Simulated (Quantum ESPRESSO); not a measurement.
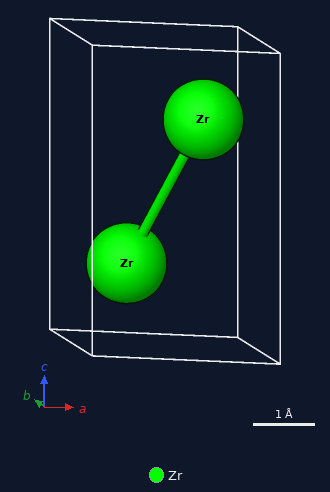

Figure 1. The structure as given in the input (ball-and-stick view of the cell of the calculation, seen slightly off an axis). An atom can appear more than once, as a periodic image.

**Run report: Zr, relaxation of cell and atoms (part 1 of 3)**

System: Zr (2 atoms in the cell).
Method: Kohn-Sham DFT of a periodic cell, LDA, GBRV 1.5 LDA, no spin polarisation (Quantum ESPRESSO 7.5).

**Input**
```
&CONTROL
  calculation = 'vc-relax'
  prefix = 'pwscf'
  outdir = './tmp'
  pseudo_dir = './pseudo'
  tprnfor = .true.
  tstress = .true.
  disk_io = 'low'
  nstep = 40
  forc_conv_thr = 0.0004
  etot_conv_thr = 1d-05
/
&SYSTEM
  ibrav = 0
  nat = 2
  ntyp = 1
  ecutwfc = 45
  ecutrho = 360
  nbnd = 19
  occupations = 'smearing'
  smearing = 'gaussian'
  degauss = 0.00734986
/
&ELECTRONS
  conv_thr = 4d-10
  electron_maxstep = 120
  mixing_beta = 0.5
/
&IONS
  ion_dynamics = 'bfgs'
/
&CELL
  cell_dynamics = 'bfgs'
  press = 90
  press_conv_thr = 0.3
/
ATOMIC_SPECIES
Zr    91.2240 zr_lda_v1.uspp.F.UPF
CELL_PARAMETERS angstrom
   3.2320000000    0.0000000000    0.0000000000
  -1.6160000000    2.7989941050    0.0000000000
   0.0000000000    0.0000000000    5.1470000000
ATOMIC_POSITIONS crystal
Zr     0.3333333333    0.6666666667    0.2500000000
Zr     0.6666666667    0.3333333333    0.7500000000
K_POINTS automatic
21 21 12 0 0 0
```

Run on 1 thread of Intel Xeon @ 2.90GHz (Ice Lake), 176 GiB of memory available, shared host.

Launch command:
```bash
OMP_NUM_THREADS=1 pw.x -in pw.in > pw.out
```

**Log**
```
This program is part of the open-source Quantum ESPRESSO suite
     for quantum simulation of materials; please cite
         "P. Giannozzi et al., J. Phys.:Condens. Matter 21 395502 (2009);
         "P. Giannozzi et al., J. Phys.:Condens. Matter 29 465901 (2017);
         "P. Giannozzi et al., J. Chem. Phys. 152 154105 (2020);
          URL
     in publications or presentations arising from this work. More details at

     Message from routine setup:
     using ibrav=0 with symmetry is DISCOURAGED, use correct ibrav instead

     G-vector sticks info
     --------------------
     sticks:   dense  smooth     PW     G-vecs:    dense   smooth      PW
     Sum         925     463    151                36347    12827    2225

     Using Slab Decomposition

     bravais-lattice index     =            0
     lattice parameter (alat)  =       6.1076  a.u.
     unit-cell volume          =     314.2130 (a.u.)^3
     number of atoms/cell      =            2
     number of atomic types    =            1
     number of electrons       =        24.00
     number of Kohn-Sham states=           19
     kinetic-energy cutoff     =      45.0000  Ry
     charge density cutoff     =     360.0000  Ry
     scf convergence threshold =      4.0E-10
     mixing beta               =       0.5000
     number of iterations used =            8  plain     mixing
     energy convergence thresh.=      1.0E-05
     force convergence thresh. =      4.0E-04
     press convergence thresh. =      3.0E-01
     Exchange-correlation= SLA  PZ   NOGX NOGC
                           (   1   1   0   0   0   0   0)
     nstep                     =           40

     celldm(1)=   6.107595  celldm(2)=   0.000000  celldm(3)=   0.000000
     celldm(4)=   0.000000  celldm(5)=   0.000000  celldm(6)=   0.000000

     crystal axes: (cart. coord. in units of alat)
               a(1) = (   1.000000   0.000000   0.000000 )
               a(2) = (  -0.500000   0.866025   0.000000 )
               a(3) = (   0.000000   0.000000   1.592512 )

     reciprocal axes: (cart. coord. in units 2 pi/alat)
               b(1) = (  1.000000  0.577350 -0.000000 )
               b(2) = (  0.000000  1.154701  0.000000 )
               b(3) = (  0.000000 -0.000000  0.627939 )

     PseudoPot. # 1 for Zr read from file:
     zr_lda_v1.uspp.F.UPF
     Pseudo is Ultrasoft + core correction, Zval = 12.0
     Generated by new atomic code, or converted to UPF format
     Using radial grid of  887 points,  6 beta functions with:
                l(1) =   0
                l(2) =   0
                l(3) =   1
                l(4) =   1
                l(5) =   2
                l(6) =   2
     Q(r) pseudized with  6 coefficients,  rinner =    1.200   1.200   1.200
                                                       1.200   1.200

     atomic species   valence    mass     pseudopotential
     Zr               12.00    91.22400     Zr( 1.00)

     24 Sym. Ops., with inversion, found (12 have fractional translation)

   Cartesian axes

     site n.     atom                  positions (alat units)
         1        Zr     tau(   1) = (  -0.0000000   0.5773503   0.3981281  )
         2        Zr     tau(   2) = (   0.5000000   0.2886751   1.1943843  )

     number of k points=   336  Gaussian smearing, width (Ry)=  0.0073

     Number of k-points >= 100: set verbosity='high' to print them.

     Dense  grid:    36347 G-vectors     FFT dimensions: (  40,  40,  60)

     Smooth grid:    12827 G-vectors     FFT dimensions: (  27,  27,  48)

     Initial potential from superposition of free atoms

     starting charge      23.9964, renormalised to      24.0000

     negative rho (up, down):  1.195E-01 0.000E+00
     Starting wfcs are   26 randomized atomic wfcs

     Self-consistent Calculation

     iteration #  1     ecut=    45.00 Ry     beta= 0.50
     Davidson diagonalization with overlap
     ethr =  1.00E-02,  avg # of iterations =  2.0

     Threshold (ethr) on eigenvalues was too large:
     Diagonalizing with lowered threshold

     Davidson diagonalization with overlap
     ethr =  1.23E-04,  avg # of iterations =  2.2

     negative rho (up, down):  1.204E-01 0.000E+00

     total energy              =    -198.58532633 Ry
     estimated scf accuracy    <       0.03429971 Ry

     iteration #  2     ecut=    45.00 Ry     beta= 0.50
     Davidson diagonalization with overlap
     ethr =  1.43E-04,  avg # of iterations =  2.0

     negative rho (up, down):  1.216E-01 0.000E+00

     total energy              =    -198.58804193 Ry
     estimated scf accuracy    <       0.00245885 Ry

     iteration #  3     ecut=    45.00 Ry     beta= 0.50
     Davidson diagonalization with overlap
     ethr =  1.02E-05,  avg # of iterations =  2.5

     negative rho (up, down):  1.222E-01 0.000E+00

     total energy              =    -198.58833061 Ry
     estimated scf accuracy    <       0.00014983 Ry

     iteration #  4     ecut=    45.00 Ry     beta= 0.50
     Davidson diagonalization with overlap
     ethr =  6.24E-07,  avg # of iterations =  2.7

     negative rho (up, down):  1.220E-01 0.000E+00

     total energy              =    -198.58834752 Ry
     estimated scf accuracy    <       0.00000527 Ry

     iteration #  5     ecut=    45.00 Ry     beta= 0.50
     Davidson diagonalization with overlap
     ethr =  2.20E-08,  avg # of iterations =  3.2

     negative rho (up, down):  1.220E-01 0.000E+00

     total energy              =    -198.58834878 Ry
     estimated scf accuracy    <       0.00000250 Ry

     iteration #  6     ecut=    45.00 Ry     beta= 0.50
     Davidson diagonalization with overlap
     ethr =  1.04E-08,  avg # of iterations =  2.0

     negative rho (up, down):  1.220E-01 0.000E+00

     total energy              =    -198.58834939 Ry
     estimated scf accuracy    <       0.00000005 Ry

     iteration #  7     ecut=    45.00 Ry     beta= 0.50
     Davidson diagonalization with overlap
     ethr =  2.26E-10,  avg # of iterations =  2.0

     negative rho (up, down):  1.219E-01 0.000E+00

     End of self-consistent calculation

     Number of k-points >= 100: set verbosity='high' to print the bands.

     the Fermi energy is    13.8946 ev

!    total energy              =    -198.58834940 Ry
     estimated scf accuracy    <          2.2E-10 Ry
     smearing contrib. (-TS)   =      -0.00073489 Ry
     internal energy E=F+TS    =    -198.58761451 Ry

     The total energy is F=E-TS. E is the sum of the following terms:
     one-electron contribution =     -36.33090502 Ry
     hartree contribution      =      27.22491956 Ry
     xc contribution           =     -35.34424845 Ry
     ewald contribution        =    -154.13738060 Ry

     convergence has been achieved in   7 iterations

     negative rho (up, down):  1.219E-01 0.000E+00

     Forces acting on atoms (cartesian axes, Ry/au):

     atom    1 type  1   force =    -0.00000000   -0.00000000    0.00000000
     atom    2 type  1   force =     0.00000000    0.00000000    0.00000000

     Total force =     0.000000     Total SCF correction =     0.000000

     Computing stress (Cartesian axis) and pressure

     negative rho (up, down):  1.219E-01 0.000E+00
          total   stress  (Ry/bohr**3)                   (kbar)     P=      -60.94
  -0.00042588  -0.00000000   0.00000000          -62.65       -0.00        0.00
   0.00000000  -0.00042588  -0.00000000            0.00      -62.65       -0.00
   0.00000000  -0.00000000  -0.00039102            0.00       -0.00      -57.52

     BFGS Geometry Optimization
     Energy error            =      2.7E-02 Ry
     Gradient error          =      1.4E-25 Ry/Bohr
     Cell gradient error     =      1.5E+02 kbar

     number of scf cycles    =   1
     number of bfgs steps    =   0

     enthalpy           new  =    -198.3961115329 Ry

     new trust radius        =       0.0919708687 bohr
     new conv_thr            =       0.0000000004 Ry

     new unit-cell volume =    290.64752 a.u.^3 (    43.06952 Ang^3 )
     density =      7.03426 g/cm^3

CELL_PARAMETERS (angstrom)
   3.148154532   0.000000000   0.000000000
  -1.574077266   2.726381800  -0.000000000
   0.000000000  -0.000000000   5.017961205

ATOMIC_POSITIONS (crystal)
Zr               0.3333333333        0.6666666667        0.2500000000
Zr               0.6666666667        0.3333333333        0.7500000000

     NEW-OLD atomic charge density approx. for the potential
     New effective cutoffs (rho, wfc):  378.84   47.43

     negative rho (up, down):  1.223E-01 0.000E+00

     Self-consistent Calculation

     iteration #  1     ecut=    45.00 Ry     beta= 0.50
     Davidson diagonalization with overlap
     ethr =  1.00E-06,  avg # of iterations =  6.0

     negative rho (up, down):  1.222E-01 0.000E+00

     total energy              =    -198.59239947 Ry
     estimated scf accuracy    <       0.00015154 Ry

     iteration #  2     ecut=    45.00 Ry     beta= 0.50
     Davidson diagonalization with overlap
     ethr =  6.31E-07,  avg # of iterations =  2.0

     negative rho (up, down):  1.222E-01 0.000E+00

     total energy              =    -198.59240932 Ry
     estimated scf accuracy    <       0.00001456 Ry

     iteration #  3     ecut=    45.00 Ry     beta= 0.50
     Davidson diagonalization with overlap
     ethr =  6.07E-08,  avg # of iterations =  2.0

     negative rho (up, down):  1.221E-01 0.000E+00

     total energy              =    -198.59241019 Ry
     estimated scf accuracy    <       0.00000091 Ry

     iteration #  4     ecut=    45.00 Ry     beta= 0.50
     Davidson diagonalization with overlap
     ethr =  3.77E-09,  avg # of iterations =  1.8

     negative rho (up, down):  1.221E-01 0.000E+00

     total energy              =    -198.59241026 Ry
     estimated scf accuracy    <          8.2E-09 Ry

     iteration #  5     ecut=    45.00 Ry     beta= 0.50
     Davidson diagonalization with overlap
     ethr =  3.42E-11,  avg # of iterations =  3.9

     negative rho (up, down):  1.221E-01 0.000E+00

     total energy              =    -198.59241027 Ry
     estimated scf accuracy    <          1.4E-09 Ry

     iteration #  6     ecut=    45.00 Ry     beta= 0.50
     Davidson diagonalization with overlap
     ethr =  5.66E-12,  avg # of iterations =  2.0

     negative rho (up, down):  1.221E-01 0.000E+00

     End of self-consistent calculation

     Number of k-points >= 100: set verbosity='high' to print the bands.

     the Fermi energy is    15.2128 ev

!    total energy              =    -198.59241027 Ry
     estimated scf accuracy    <          1.8E-10 Ry
     smearing contrib. (-TS)   =      -0.00075989 Ry
     internal energy E=F+TS    =    -198.59165038 Ry

     The total energy is F=E-TS. E is the sum of the following terms:
     one-electron contribution =     -30.56215983 Ry
     hartree contribution      =      25.66590366 Ry
     xc contribution           =     -35.49901088 Ry
     ewald contribution        =    -158.19638333 Ry

     convergence has been achieved in   6 iterations

     negative rho (up, down):  1.221E-01 0.000E+00

     Forces acting on atoms (cartesian axes, Ry/au):

     atom    1 type  1   force =     0.00000000    0.00000000    0.00000000
     atom    2 type  1   force =     0.00000000    0.00000000    0.00000000

     Total force =     0.000000     Total SCF correction =     0.000000

     Computing stress (Cartesian axis) and pressure

     negative rho (up, down):  1.221E-01 0.000E+00
          total   stress  (Ry/bohr**3)                   (kbar)     P=       14.17
   0.00006677   0.00000000  -0.00000000            9.82        0.00       -0.00
   0.00000000   0.00006677  -0.00000000            0.00        9.82       -0.00
  -0.00000000   0.00000000   0.00015547           -0.00        0.00       22.87

     Energy error            =      1.8E-02 Ry
     Gradient error          =      0.0E+00 Ry/Bohr
     Cell gradient error     =      8.0E+01 kbar

     number of scf cycles    =   2
     number of bfgs steps    =   1

     enthalpy           old  =    -198.3961115329 Ry
     enthalpy           new  =    -198.4145899214 Ry

     CASE: enthalpy          _new < enthalpy          _old

     new trust radius        =       0.0870057772 bohr
     new conv_thr            =            4.0E-12 Ry

     new unit-cell volume =    270.11419 a.u.^3 (    40.02679 Ang^3 )
     density =      7.56898 g/cm^3

CELL_PARAMETERS (angstrom)
   3.067822116   0.000000000   0.000000000
  -1.533911058   2.656811887  -0.000000000
   0.000000000  -0.000000000   4.910885587

ATOMIC_POSITIONS (crystal)
Zr               0.3333333333        0.6666666667        0.2500000000
Zr               0.6666666667        0.3333333333        0.7500000000

     NEW-OLD atomic charge density approx. for the potential
     New effective cutoffs (rho, wfc):  398.80   49.94

     Check: negative core charge=   -0.000001

     negative rho (up, down):  1.228E-01 0.000E+00

     Self-consistent Calculation

     iteration #  1     ecut=    45.00 Ry     beta= 0.50
     Davidson diagonalization with overlap
     ethr =  1.00E-06,  avg # of iterations =  6.1

     negative rho (up, down):  1.227E-01 0.000E+00

     total energy              =    -198.58459389 Ry
     estimated scf accuracy    <       0.00013138 Ry

     iteration #  2     ecut=    45.00 Ry     beta= 0.50
     Davidson diagonalization with overlap
     ethr =  5.47E-07,  avg # of iterations =  2.0

     negative rho (up, down):  1.226E-01 0.000E+00

     total energy              =    -198.58459874 Ry
     estimated scf accuracy    <       0.00001627 Ry

     iteration #  3     ecut=    45.00 Ry     beta= 0.50
     Davidson diagonalization with overlap
     ethr =  6.78E-08,  avg # of iterations =  2.0

     negative rho (up, down):  1.226E-01 0.000E+00

     total energy              =    -198.58459957 Ry
     estimated scf accuracy    <       0.00000074 Ry

     iteration #  4     ecut=    45.00 Ry     beta= 0.50
     Davidson diagonalization with overlap
     ethr =  3.07E-09,  avg # of iterations =  2.0

     negative rho (up, down):  1.226E-01 0.000E+00

     total energy              =    -198.58459964 Ry
     estimated scf accuracy    <          6.3E-09 Ry

     iteration #  5     ecut=    45.00 Ry     beta= 0.50
     Davidson diagonalization with overlap
     ethr =  2.62E-11,  avg # of iterations =  3.8

     negative rho (up, down):  1.226E-01 0.000E+00

     total energy              =    -198.58459964 Ry
     estimated scf accuracy    <          5.3E-10 Ry

     iteration #  6     ecut=    45.00 Ry     beta= 0.50
     Davidson diagonalization with overlap
     ethr =  2.22E-12,  avg # of iterations =  2.0

     negative rho (up, down):  1.226E-01 0.000E+00

     total energy              =    -198.58459964 Ry
     estimated scf accuracy    <          4.8E-11 Ry

     iteration #  7     ecut=    45.00 Ry     beta= 0.50
     Davidson diagonalization with overlap
     ethr =  2.01E-13,  avg # of iterations =  2.0

     negative rho (up, down):  1.226E-01 0.000E+00

     End of self-consistent calculation

     Number of k-points >= 100: set verbosity='high' to print the bands.

     the Fermi energy is    16.5300 ev

!    total energy              =    -198.58459964 Ry
     estimated scf accuracy    <          6.9E-13 Ry
     smearing contrib. (-TS)   =      -0.00074942 Ry
     internal energy E=F+TS    =    -198.58385023 Ry

     The total energy is F=E-TS. E is the sum of the following terms:
     one-electron contribution =     -25.03693597 Ry
     hartree contribution      =      24.21951173 Ry
     xc contribution           =     -35.65453996 Ry
     ewald contribution        =    -162.11188603 Ry

     convergence has been achieved in   7 iterations

     negative rho (up, down):  1.226E-01 0.000E+00

     Forces acting on atoms (cartesian axes, Ry/au):

     atom    1 type  1   force =     0.00000000   -0.00000000   -0.00000000
     atom    2 type  1   force =    -0.00000000    0.00000000    0.00000000

     Total force =     0.000000     Total SCF correction =     0.000000

     Computing stress (Cartesian axis) and pressure

     negative rho (up, down):  1.226E-01 0.000E+00
          total   stress  (Ry/bohr**3)                   (kbar)     P=      103.05
   0.00064745   0.00000000  -0.00000000           95.24        0.00       -0.00
   0.00000000   0.00064745   0.00000000            0.00       95.24        0.00
  -0.00000000   0.00000000   0.00080661           -0.00        0.00      118.66
```

Timing: the LDA cell relaxation behind this (2 atoms in its input) needed 17 min on one thread of Intel Xeon Platinum 8375C (Ice Lake). The machine was shared, so the time is rough.
